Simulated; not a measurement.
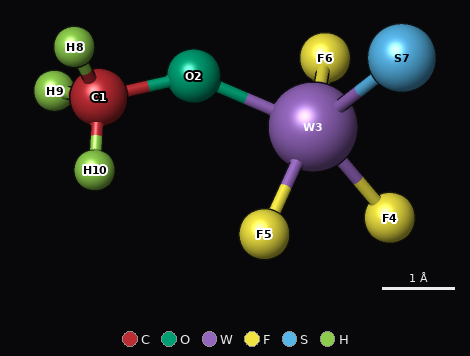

Fig. 1: The starting structure (ball-and-stick view, seen at a tilt; atoms are numbered from 1 in the order of the input). Sticks mark near contacts. Bond lengths as drawn: C–H 1.09 Å, C–O 1.40 Å, F–W 1.86 to 1.87 Å, O–W 1.84 Å and S–W 2.11 Å.

# Run report: CH₃F₃OSW, molecular dynamics

- system: CH₃F₃OSW, SMILES C[O][W]([F])([F])([F])=[S]
- method: RKS PBE, rpa/def2-SVP

The geometry comes from this level: PBE0-D4/def2-TZVP.

The input:
```yaml
crystal:
  periodic: [false, false, false]
  atoms:
    - {symbol: C, position_ang: [0.582508, -1.670628, -0.020965]}
    - {symbol: O, position_ang: [0.421480, -0.356931, 0.435710]}
    - {symbol: W, position_ang: [-0.399850, 1.250756, 0.104193]}
    - {symbol: F, position_ang: [-1.954769, 2.192874, -0.276621]}
    - {symbol: F, position_ang: [-0.674961, 0.568442, -1.617986]}
    - {symbol: F, position_ang: [-0.942958, 1.342773, 1.877645]}
    - {symbol: S, position_ang: [1.166589, 2.645696, -0.083719]}
    - {symbol: H, position_ang: [1.645669, -1.918962, -0.004345]}
    - {symbol: H, position_ang: [0.038130, -2.356058, 0.632050]}
    - {symbol: H, position_ang: [0.201263, -1.749061, -1.043162]}
basis:
  gaussian: {orbitals: def2-SVP}
hamiltonian: {xc: {name: PBE}}
correlation: {method: rpa}
md: {timestep: 1 fs, n_steps: 30, ensemble: nvt_langevin, temperature: 1500, initial_velocities: maxwell_boltzmann, friction: 0.01, seed: 358}
```

Launched with:
```bash
dft run in.yaml --threads 4 --pin off --events-out ev --progress --plain --max-ram 11315MiB
```

What the program printed:
```
Error: forces are implemented only for Hartree–Fock and Kohn–Sham states of molecules, for MP2, coupled cluster and FCI on these and for active spaces without a correction or with SC-NEVPT2: ask for no forces
```

What the run reported:

| quantity | value |
| --- | --- |
| outcome | refused by the program |
| hardware | 4 threads of Arm Neoverse V1, 23 GiB of memory available, shared host |

The program refused the input: “forces are implemented only for Hartree–Fock and Kohn–Sham states of molecules, for MP2, coupled cluster and FCI on these and for active spaces without a correction or with SC-NEVPT2: ask for no forces”

Time and hardware: the run behind this (10 atoms in its input) lasted 0.05 s of wall time on 4 threads of Arm Neoverse V1. The machine was shared, so the time is rough. The program was a development build.
